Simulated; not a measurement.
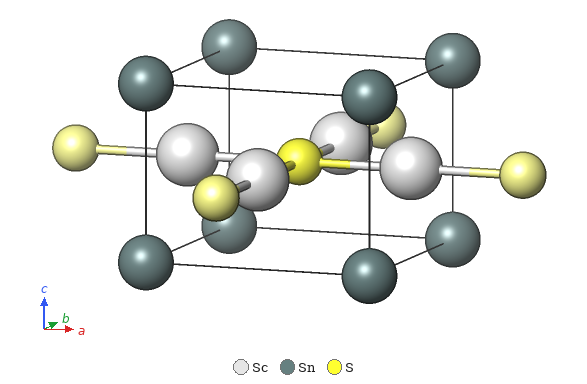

Drawn in the ball-and-stick manner and seen slightly off an axis. Lines trace the edges of the conventional unit cell. Outside the box, the atoms bonded to those within are drawn, in fainter colours. Cell: a = 4.96 Å, b = 4.96 Å, c = 3.77 Å, α = 90.00°, β = 90.00°, γ = 90.00°.

Source of the structure: a random cell made by a generator, so it need not be a real form of the compound. Earlier steps of the study, as a rule a relaxation of our own, may have changed the cell and positions, so they can lie some per cent off the listed ones. A calculation with the program used it as input.

> Notes on the structure:

The structure is one of Sc$_{2}$SnS. Its lattice is primitive tetragonal, its space group P4/mmm (No. 123). The cell comprises 1 formula unit: 2 Sc, 1 Sn, 1 S. The Sc atoms are each bonded to two S in a linear arrangement at about 2.5 Å. The S atoms are each bonded to four Sc in a square planar arrangement at about 2.5 Å. The bonds build Sc2S layers parallel to (001); Sn atoms stand without bonds in the drawing.

Calculation details: unnamed code, DFT PBE, scalar-relativistic, plane waves, PAW; an energy cutoff of 420 eV, a 10×10×12 k-point mesh, Gaussian smearing of 0.1 eV, no spin polarisation.

> Classify it as metallic or gapped, with the value.

A metal: bands cross the Fermi level.

> Give the Bader charge of each element.

Sc +1.48 e; Sn -1.58 e; S -1.37 e.

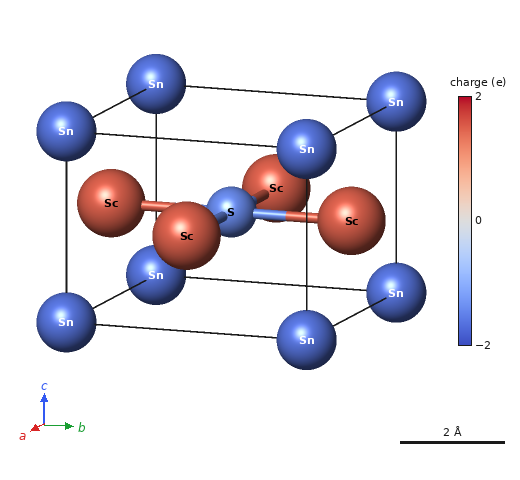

The atoms coloured by those charges. The run's cell of 4 atoms is drawn.

> Are forces and stress small enough to call this relaxed?

Yes. All forces vanish to within 0.01 eV/Å. The pressure is 0.0 GPa, close to zero.

The PBE single point behind this (4 atoms in its input) took 2.6 min of wall time on one thread of Intel Xeon at 2.5 GHz (Skylake/Cascade Lake), with a peak memory of 0.72 GiB. Launch command: `dft run input.yaml --threads 1 --pin off --max-ram 2560MiB --backend cpu --events-out ev --progress --plain --runs-dir out`. The host was shared, and the program was a development build.
